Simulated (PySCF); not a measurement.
## Run report: CH5FGe, NMR shielding calculation

- system: CH5FGe
- method: GIAO PBE0/pcSseg-1 NMR shielding, non-relativistic, gas phase (PySCF 2.14.0)

The geometry comes from this level: GFN2-xTB. Figures and captions count atoms from 1; the log counts them from 0 in places.

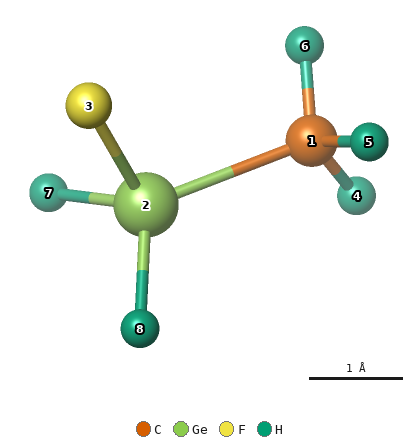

Figure 1. The input geometry (ball-and-stick view, seen at a tilt; atoms are numbered from 1 in the order of the input). Sticks mark near contacts.

### Input
```
{"job": {"kind": "nmr", "xc": "PBE0", "basis": "pcSseg-1"}, "charge": 0, "multiplicity": 1}
C      1.066448     0.089163    -0.061552
Ge    -0.870445    -0.228055    -0.007772
F     -1.562486     1.278967     0.554137
H      1.604459    -0.789816    -0.403327
H      1.423205     0.353202     0.931601
H      1.284454     0.915277    -0.734795
H     -1.565704    -0.410157    -1.329131
H     -1.370874    -1.199168     1.026275
```

The first line tells a small driver script what to run in PySCF; the rest is the geometry in Å.

Launched with:
```bash
OMP_NUM_THREADS=1 python <driver script> task.json out
```

### What the program printed
```
coarse grid: 30256 points
cycle   1  E = -2217.2384215764  dE = -6.610e-01  |g| = 1.059e+00  |ddm| = 2.465e+00
cycle   2  E = -2217.0824741246  dE =  1.559e-01  |g| = 1.442e+00  |ddm| = 1.338e+00
cycle   3  E = -2217.3446506679  dE = -2.622e-01  |g| = 2.092e-01  |ddm| = 9.307e-01
cycle   4  E = -2217.3505568795  dE = -5.906e-03  |g| = 6.190e-02  |ddm| = 1.361e-01
cycle   5  E = -2217.3510437507  dE = -4.869e-04  |g| = 6.637e-03  |ddm| = 3.940e-02
cycle   6  E = -2217.3510541026  dE = -1.035e-05  |g| = 2.783e-03  |ddm| = 7.576e-03
cycle   7  E = -2217.3510557779  dE = -1.675e-06  |g| = 2.969e-04  |ddm| = 2.030e-03
final grid: 62712 points
cycle   8  E = -2217.3510219031  dE = -3.175e-08  |g| = 3.550e-04  |ddm| = 6.722e-04
cycle   9  E = -2217.3510218968  dE =  6.361e-09  |g| = 4.429e-04  |ddm| = 4.856e-04
cycle  10  E = -2217.3510219185  dE = -2.171e-08  |g| = 4.388e-05  |ddm| = 2.458e-04
cycle  11  E = -2217.3510219188  dE = -3.074e-10  |g| = 1.341e-05  |ddm| = 3.426e-05
```

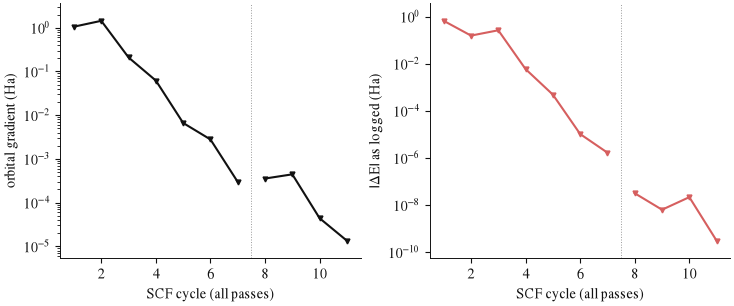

Figure 2. Convergence of the self-consistent field: orbital gradient and size of the energy change against the SCF cycle. The dotted line marks the change from a coarse to the final integration grid. The first 7 cycles use a coarse grid, the final grid takes over at cycle 8, and the field converges after 11 cycles in all.

```
converged SCF energy = -2217.3510219188

GIAO shielding tensors (ppm)
atom      isotropic    diamagn.    paramagn.     s11        s22        s33       span
  0 C      186.335     253.046     -66.711    172.154    192.197    194.655     22.501
  1 Ge    1282.199    2754.374   -1472.175   1118.732   1265.095   1462.770    344.038
  2 F      425.312     476.360     -51.048    379.883    431.110    464.943     85.060
  3 H       31.440      29.935       1.505     26.825     27.829     39.665     12.840
  4 H       30.692      30.096       0.595     26.046     27.940     38.089     12.043
  5 H       30.695      30.091       0.603     26.048     27.945     38.090     12.042
  6 H       26.175      28.127      -1.952     19.680     21.699     37.146     17.466
  7 H       26.175      28.128      -1.954     19.682     21.697     37.145     17.463
```

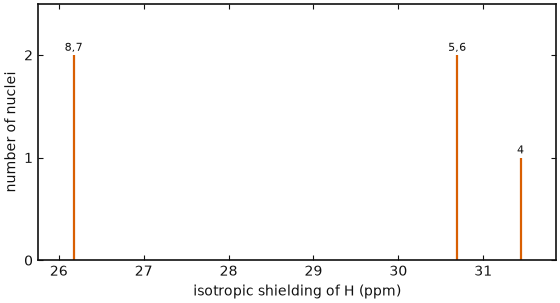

Figure 3. Isotropic shieldings of the hydrogen nuclei in this fixed geometry, labelled by atom number; shielding grows to the right, so chemical shift grows to the left. The least shielded is H8 (26.2 ppm), the most shielded H4 (31.4 ppm).

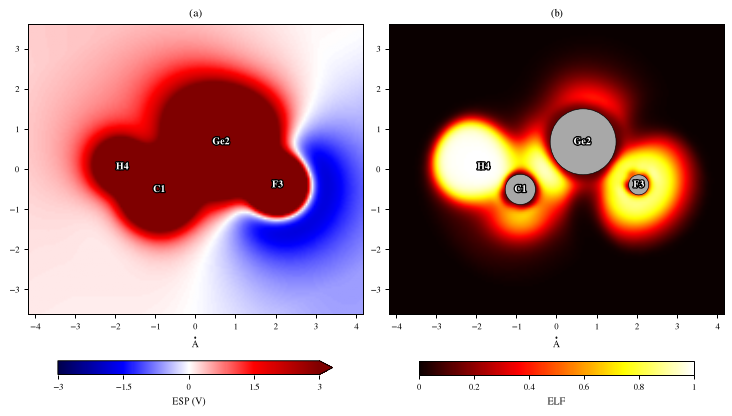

Figure 4. (a) electrostatic potential; (b) ELF on the plane of atoms Ge2, C1 and H4. Grey discs, where drawn, cover atomic cores. Atoms in the plane: C, Ge, F and H. Ge–F (1.75 Å): the ELF peaks at about 0.80 in the valence shell of F, 0.5 Å from its nucleus, and is about 0.20 at the midpoint. C–Ge (1.96 Å): the ELF peaks at about 0.95 between the atoms, which marks a covalent bond. C–H (1.09 Å): the ELF climbs to about 1 towards the hydrogen, as it does in any bond to H; a covalent bond by its length.

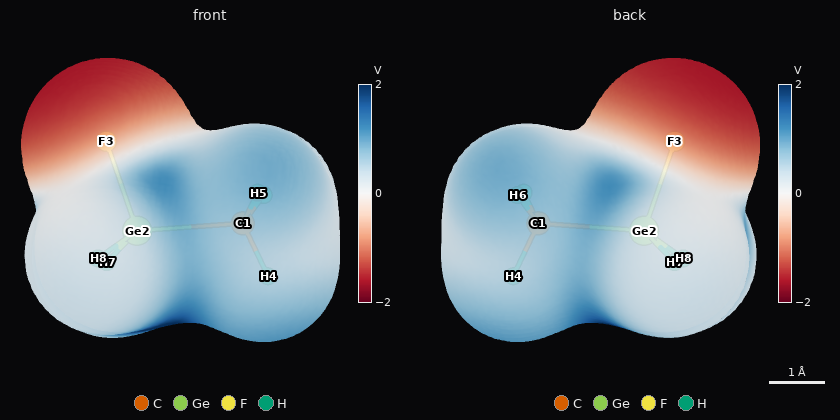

Figure 5. The electrostatic potential painted on the density surface at 0.002 e/bohr³, seen face on and from behind; red is negative and blue positive. A positive charge is drawn to the negative regions and a negative charge to the positive ones.

### Results in brief

- outcome: converged
- total energy: −2217.351022 hartree
- HOMO: −9.14 eV
- LUMO: 0.34 eV
- dipole moment: 2.70 D
- isotropic shielding, C: 186.3 ppm
- isotropic shielding, Ge: 1282.2 ppm
- isotropic shielding, F: 425.3 ppm
- isotropic shielding, H: 26.2 to 31.4 ppm
- hardware: 1 CPU thread, shared host
- wall time: 7.9 s
- peak memory: 0.45 GiB

### Notes

Spin–orbit coupling is left out, which matters for the heavy atoms.

Hardware: one thread of Arm Neoverse V1. The machine was shared with other jobs.
